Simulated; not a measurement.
# Simulated STM of Pd(332), part 3 of 3

Aim: Tersoff-Hamann images and vacuum spectra of Pd(332).

Plane-wave DFT, PBE, built-in PAW (the session's first sound run).

So far, work function, upper face (eV): step 2 (relaxation) 5.10; step 3 (images and spectra) 5.11.

### Step 5. A changed input: basis.ecutwfc = "600 eV"

Level of this step: plane-wave DFT, PBE, built-in PAW; Tersoff-Hamann images.

Another changed input: it repeats the earlier run that gave the images with basis.ecutwfc to 600 eV; its output block differs too.

input.yaml

```yaml
crystal:
  lattice:
    - [2.75064538, 0.0, 0.0]
    - [0.0, 12.90167043, 0.0]
    - [0.0, 0.0, 25.7081832595]
  atoms:
    - { symbol: Pd, position: [0.5, 0.54545455, 0.3306340209] }
    - { symbol: Pd, position: [0.0, 0.72727273, 0.3467641141] }
    - { symbol: Pd, position: [0.5, 0.90909091, 0.3628942074] }
    - { symbol: Pd, position: [0.0, 0.09090909, 0.3790243006] }
    - { symbol: Pd, position: [0.5, 0.27272727, 0.3951543939] }
    - { symbol: Pd, position: [0.0, 0.45454545, 0.4112844871] }
    - { symbol: Pd, position: [0.5, 0.63636364, 0.4274145804] }
    - { symbol: Pd, position: [0.0, 0.8192371673, 0.4458220706] }
    - { symbol: Pd, position: [0.5, 0.0023008527, 0.4621480009] }
    - { symbol: Pd, position: [0.0, 0.1853500196, 0.4783962146] }
    - { symbol: Pd, position: [0.5, 0.3686527906, 0.4940315112] }
    - { symbol: Pd, position: [0.0, 0.5490096705, 0.511856963] }
    - { symbol: Pd, position: [0.5, 0.7296201852, 0.5277842648] }
    - { symbol: Pd, position: [0.0, 0.9116319722, 0.5443956405] }
    - { symbol: Pd, position: [0.5, 0.0946379737, 0.5603775722] }
    - { symbol: Pd, position: [0.0, 0.2793348442, 0.5759172777] }
    - { symbol: Pd, position: [0.5, 0.4648133476, 0.5958921566] }
    - { symbol: Pd, position: [0.0, 0.6442163225, 0.6121626924] }
    - { symbol: Pd, position: [0.5, 0.8234856717, 0.6278603199] }
    - { symbol: Pd, position: [0.0, 0.0035202843, 0.643689375] }
    - { symbol: Pd, position: [0.5, 0.1831175696, 0.6589262249] }
    - { symbol: Pd, position: [0.0, 0.3639272293, 0.672668683] }
kpoints:
  mp_grid: { grid: [22, 6, 1] }
hamiltonian:
  xc: pbe
scf:
  occupations: { method: fermi_dirac, width: 0.05 }
  convergence: { dr2_threshold: 1.0e-09 }
  n_extra_bands: 41
efield:
  axis: 3
  dipole_correction: true
  ramp_position: 0.97
  ramp_width: 0.06
output:
  band_densities: [{ e_range: [-0.4, 0] }, { e_range: [0, 0.4] }]
  write_potential: true
  write_density: true
  volumetric_format: npy
basis:
  ecutwfc: "600 eV"
```

Launch:

```
$ dft run input.yaml --threads 4 --pin off --max-ram 12288MiB --backend cpu --events-out ev --progress --plain --runs-dir out
```

Numbers of over 12 decimals in the logs are rounded to 6 here.

The program printed:

```text
[...]
Crystal: 22 atoms, lattice volume = 912.330 Å³
Basis set: ecut = 600 eV, 30579 PW (Γ)
Bands: 239, of which v1, the nominal top of the filled ones, is band 198 counted from 1 (197 counted from 0)
Symmetry: 2 space group operations
[...]
k-points: 48 of 132 (time reversal used)
[...]
SCF iter   1: F=—  HF=-153396.600523 eV  |F-HF|=—  |Δ(HF+E_count)|=         —  Δρ=1.07e-2  dr2=6.77e0  ethr=1.77e-3  p=-0.004 e·Å  D=-7.06e-4 V/Å  ΔV_dip=0.02 eV  dr2_dipole=1.70e-3  V_vac-E_F(+/−)=4.83/4.81 eV  ⟨swp⟩=15.1  Hψ=62521  notcnv=0  defer=1087
[...]
SCF iter  15: F=-153396.455869 eV  HF=-153396.455869 eV  |F-HF|=9.31e-10  |Δ(HF+E_count)|=  5.53e-10  Δρ=1.58e-7  dr2=4.84e-10  ethr=1.00e-12  p=-0.004 e·Å  D=-7.35e-4 V/Å  ΔV_dip=0.02 eV  dr2_dipole=8.82e-13  V_vac-E_F(+/−)=5.11/5.10 eV  ⟨swp⟩=29.2  Hψ=48680  notcnv=0
SCF 1 converged in 15 iterations: F = -153396.455869 eV  dr2 = 4.84e-10
[...]
WARN: The input density's exchange-correlation potential varies sharply where the density is thin. Do not read a vacuum level from v_tot or v_xc, or from such a field of the output density. On a cell that repeats whose density bears no net charge and no dipole along the vacuum's axis use v_es (v_loc + v_h of the components); under efield.dipole_correction with no amplitude use v_es + v_field, which holds any external [...]
SCF converged after 15 iterations
the last check of whether an eigenvalue changes by more than its tolerance under the output density was not made (no_room)
Free energy (F): -153396.455869 eV
[...]
Internal energy: -153396.041355 eV  (E = F + TS)
E sigma→0 (E₀):  -153396.248612 eV
Entropy (-TS):   -0.414514 eV (-18.842 meV/atom)
Fermi energy:    3.741149 eV
Dipole field:    D = -0.000734 V/Å  (p = -0.003703 e·Å, saw-weighted, corrected)
Work function:   Φ+ = 5.1144 eV   Φ− = 5.0955 eV
[...]
--- Band table (eV; the first three rows and the last of 48) ---
  k-point 0: bands = [... 194 lower, 3.5809, 3.6121, 3.6202, 3.6446, 3.6626, 3.6723, 3.7026, 3.7060, ... 37 higher]
  k-point 1: bands = [... 194 lower, 3.4824, 3.5599, 3.5726, 3.6121, 3.6591, 3.6959, 3.7057, 3.7189, ... 37 higher]
  k-point 2: bands = [... 194 lower, 3.4968, 3.5214, 3.5520, 3.5636, 3.6827, 3.6943, 3.7096, 3.7201, ... 37 higher]
  k-point 47: bands = [... 194 lower, 3.9467, 3.9531, 3.9654, 3.9705, 5.7787, 5.7854, 6.2398, 6.2431, ... 37 higher]
--- Band densities, each state counted as filled ---
  window                                       electrons  max residual (eV)  cut levels
  e_range: [-0.4, 0]                           23.909091             2.1e-6           0
  e_range: [0, 0.4]                            10.424242             1.2e-5           0
```

Run time: 11 min. Hardware: 4 threads of Intel Xeon Platinum 8488C (Sapphire Rapids), shared host; peak memory 11 GiB; 42 min of CPU time.

This step gave:

- energy at zero smearing: -153396.2486 eV
- work function, upper face: 5.114 eV
- dipole along the normal: -0.003703 e·Å

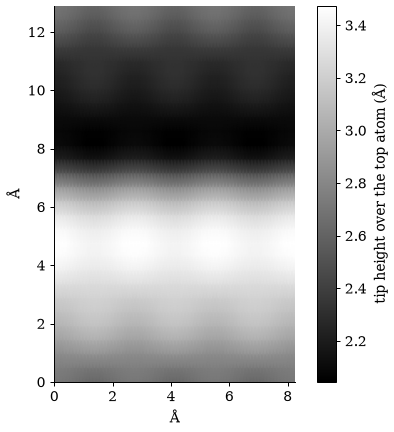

Tip height over the top atom over a1 and a2. Constant current at the density 4.095e-05 e/Å^3, sample bias -0.4 V. The cell is repeated, with its origin at the lower left corner.

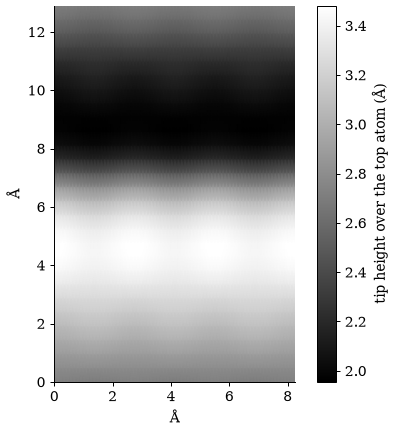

Tip height over the top atom over a1 and a2. Constant current at the density 4.252e-05 e/Å^3, sample bias +0.4 V. The cell is repeated, with its origin at the lower left corner.

```tsv
quantity	this run	earlier run	difference
work function, upper face (eV)	5.114	5.115	-3.7e-4
dipole along the normal (e·Å)	-0.003703	-0.003704	3.7e-7
decay constant at -0.4 V (Å⁻¹)	1.254	1.254	2.4e-5
corrugation at -0.4 V, setpoint from 3 Å (Å)	1.442	1.442	1.2e-4
decay constant at +0.4 V (Å⁻¹)	1.184	1.184	2.1e-5
corrugation at +0.4 V, setpoint from 3 Å (Å)	1.536	1.535	0.0012
```

Nothing in the table moves by 0.01 in its unit (for the dipole 0.5 % and 5e-5 e·Å).

### Step 6. Summary of results

| Property | Result |
| --- | --- |
| work function | 5.11 eV |
| filled states, sample bias -0.05 V, setpoint the mean density at 3 Å | corrugation 1.8 Å, highest over Pd |
| filled states, sample bias -0.05 V, setpoint the mean density at 5 Å | corrugation 1.6 Å, highest over Pd |
| filled states, sample bias -0.4 V, setpoint the mean density at 3 Å | corrugation 1.4 Å, highest over Pd |
| filled states, sample bias -0.4 V, setpoint the mean density at 5 Å | corrugation 1.2 Å, highest over Pd |
| filled states, sample bias -1.2 V, setpoint the mean density at 3 Å | corrugation 1.4 Å, highest over Pd |
| filled states, sample bias -1.2 V, setpoint the mean density at 5 Å | corrugation 1.1 Å, highest over Pd |
| empty states, sample bias +0.05 V, setpoint the mean density at 3 Å | corrugation 1.8 Å, highest over Pd |
| empty states, sample bias +0.05 V, setpoint the mean density at 5 Å | corrugation 1.6 Å, highest over Pd |
| empty states, sample bias +0.4 V, setpoint the mean density at 3 Å | corrugation 1.5 Å, highest over Pd |
| empty states, sample bias +0.4 V, setpoint the mean density at 5 Å | corrugation 1.3 Å, highest over Pd |
| empty states, sample bias +1.2 V, setpoint the mean density at 3 Å | corrugation 1.4 Å, highest over Pd |
| empty states, sample bias +1.2 V, setpoint the mean density at 5 Å | corrugation 1.1 Å, highest over Pd |

In words: The bright spots lie over Pd in the filled states and over Pd in the empty states, with corrugations from 1.1 to 1.8 Å. Between 3 and 5 Å the density falls as exp(−2κz) with κ from 1.11 to 1.29 Å⁻¹, so the current drops by a factor of 9.3 to 13 per ångström. On this stepped face the corrugation is mostly the profile of the step. Windows of 0.1 eV or less hold few states of the mesh, so their images are sensitive to sampling. The Tersoff-Hamann model takes an s-wave tip and leaves out forces between tip and sample. The in-plane cell was held at the value typed in, not relaxed. Spin-orbit coupling is left out, which matters for the bands of elements this heavy.

[Logs are printed without paths, hosts, clocks, repeated set-up lines and the standing remarks that a program may print on its own settings, such as how far it seeks lower states.]

[Hosts, paths, dates, database ids (printed as entryN), source tags and the programs' standing remarks are cut or masked in the printed files.]
